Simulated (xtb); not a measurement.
# GFN2-xTB run of CH4GaO (SMILES [CH3][Ga][OH])

We compute a geometry optimisation of CH4GaO. 

The calculation is run with xtb 6.7.1.

4 further runs of the same task are left out: 4 set aside as unsound or not needed.

**1. The structure to begin with**

CH4GaO: 7 atoms, total charge 0, spin state doublet. SMILES: `[CH3][Ga][OH]`. All atoms were displaced at random from a relaxed shape. The run starts from this shape.

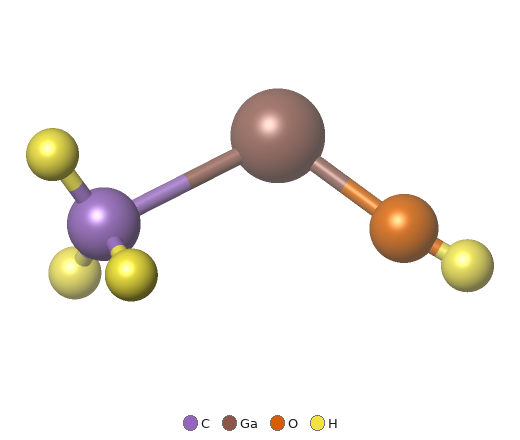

Viewed from a chosen angle; carbon purple, gallium brown, oxygen orange, hydrogen yellow.

**2. A geometry optimisation at GFN2-xTB**

Contents of coord:

```
$coord
     -2.027071419364      1.101181207342     -0.610570510867  c
      1.964389203810     -0.404760438634     -1.460890575164  ga
      3.375561084635     -1.990316246240      1.172537265808  o
     -3.261232654095     -0.329039112820     -0.913266841509  h
     -2.143119500677      2.831225474437     -1.623501508188  h
     -1.854690602275      1.630304522237      1.311772286670  h
      4.156244741241     -2.878959956345      2.218708545662  h
$end
```

Command:

```
$ xtb coord -o vtight -c 0 -u 1 > out.txt 2> xtb.err
```

Standard output:

```text
* xtb version 6.7.1
[...]
          :  # basis functions                  22          :
[...]
          :  # electrons                        17          :
[...]
          :  Hamiltonian                  GFN2-xTB          :
[...]
          :  net charge                          0          :
          :  unpaired electrons                  1          :
[...]
   *** convergence criteria satisfied after 11 iterations ***
[...]
   *** GEOMETRY OPTIMIZATION CONVERGED AFTER 31 ITERATIONS ***
[...]
   *** convergence criteria satisfied after 3 iterations ***
[...]
         ::                     SUMMARY                     ::
         :::::::::::::::::::::::::::::::::::::::::::::::::::::
         :: total energy              -9.440955980234 Eh    ::
         :: gradient norm              0.000062425140 Eh/a0 ::
         :: HOMO-LUMO gap              5.103793357773 eV    ::
         ::.................................................::
         :: SCC energy                -9.518307554066 Eh    ::
         :: -> isotropic ES            0.038080210810 Eh    ::
         :: -> anisotropic ES          0.002396438923 Eh    ::
         :: -> anisotropic XC          0.002776585466 Eh    ::
         :: -> dispersion             -0.002348666572 Eh    ::
         :: repulsion energy           0.077351573832 Eh    ::
         :: add. restraining           0.000000000000 Eh    ::
         :: total charge              -0.000000000000 e     ::
         :::::::::::::::::::::::::::::::::::::::::::::::::::::
[...]
         9        1.0000           -0.3241798              -8.8214 (HOMO)
        10                         -0.1366189              -3.7176 (LUMO)
[...]
     #   Z          covCN         q      C6AA      α(0)
     1   6 c        3.532    -0.160    24.973     7.342
     2  31 ga       1.514     0.205   225.817    34.487
     3   8 o        1.564    -0.520    23.395     6.526
     4   1 h        0.925     0.063     2.162     2.299
     5   1 h        0.925     0.059     2.213     2.326
     6   1 h        0.925     0.063     2.160     2.298
     7   1 h        0.806     0.289     0.753     1.363
[...]
     #   Z sym  total        # sym  WBO       # sym  WBO       # sym  WBO
 ---------------------------------------------------------------------------
     1   6 c    3.700 --     5 h    0.958     4 h    0.953     6 h    0.953
                             2 ga   0.781
     2  31 ga   2.216 --     3 o    1.277     1 c    0.781
     3   8 o    2.193 --     2 ga   1.277     7 h    0.869
     4   1 h    0.996 --     1 c    0.953
     5   1 h    0.997 --     1 c    0.958
     6   1 h    0.996 --     1 c    0.953
     7   1 h    0.916 --     3 o    0.869
 ---------------------------------------------------------------------------
[...]
molecular dipole:
                 x           y           z       tot (Debye)
 q only:       -0.231       0.196      -0.151
   full:       -0.200       0.227      -0.212       0.939
molecular quadrupole (traceless):
[...]
          | TOTAL ENERGY               -9.440955980234 Eh   |
          | GRADIENT NORM               0.000062425140 Eh/α |
          | HOMO-LUMO GAP               5.103793357773 eV   |
           -------------------------------------------------
[...]
```

Standard error:

```text
normal termination of xtb
```

Run time: 0.27 s. Hardware: 1 thread of Intel Xeon at 2.50GHz (Skylake/Cascade Lake), shared host.

Steps, from the record of the run:

```
step  energy from the first frame kept (eV)
   0                                 0.0000
   2                                -0.6345
   4                                -0.6461
   6                                -0.6468
   8                                -0.6478
  10                                -0.6483
  12                                -0.6486
  14                                -0.6489
  16                                -0.6493
  18                                -0.6495
  20                                -0.6497
  22                                -0.6497
  24                                -0.6498
  26                                -0.6498
  28                                -0.6498
  30                                -0.6498
```

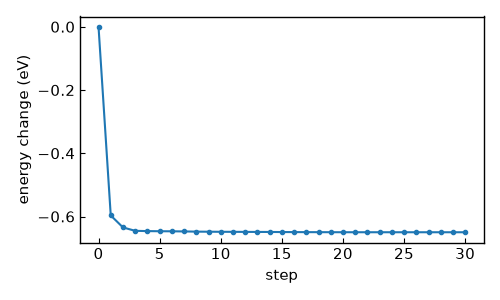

Energy along the run.

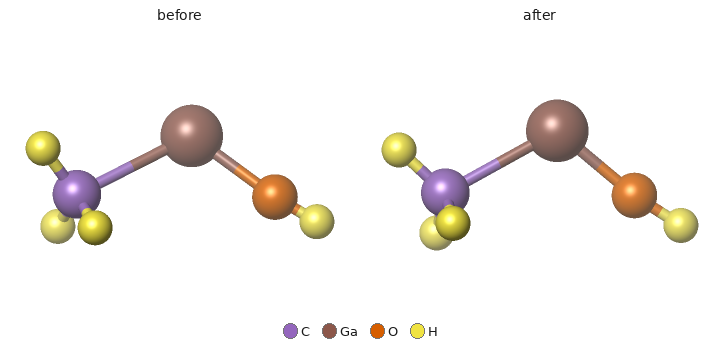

Before and after, at one scale.

After the run. Bond lengths: C1–Ga2 2.236 Å, Ga2–O3 1.732 Å, C1–H4 1.085 Å, C1–H5 1.084 Å, C1–H6 1.084 Å, O3–H7 0.952 Å. Angles: C1–Ga2–O3 111.2°, Ga2–C1–H4 106.5°, Ga2–C1–H5 108.5°, Ga2–C1–H6 106.4°, Ga2–O3–H7 172.7°, H4–C1–H5 111.9°, H4–C1–H6 111.4°, H5–C1–H6 111.9°.

**3. Results**

At GFN2-xTB:

| quantity | value |
| --- | --- |
| total energy at the end | -9.44096 Eh |
| dipole moment | 0.94 D |
| HOMO energy (partly filled) | -8.82 eV |
| LUMO energy | -3.72 eV |
| dispersion energy | -6.17 kJ/mol |
| mean polarisability (D4 model) | 56.6 bohr³ |

At the final geometry: Bond lengths: C1–Ga2 2.236 Å, Ga2–O3 1.732 Å, C1–H4 1.085 Å, C1–H5 1.084 Å, C1–H6 1.084 Å, O3–H7 0.952 Å. Angles: C1–Ga2–O3 111.2°, Ga2–C1–H4 106.5°, Ga2–C1–H5 108.5°, Ga2–C1–H6 106.4°, Ga2–O3–H7 172.7°, H4–C1–H5 111.9°, H4–C1–H6 111.4°, H5–C1–H6 111.9°. The optimisation took 31 steps and changed the energy by -0.650 eV.
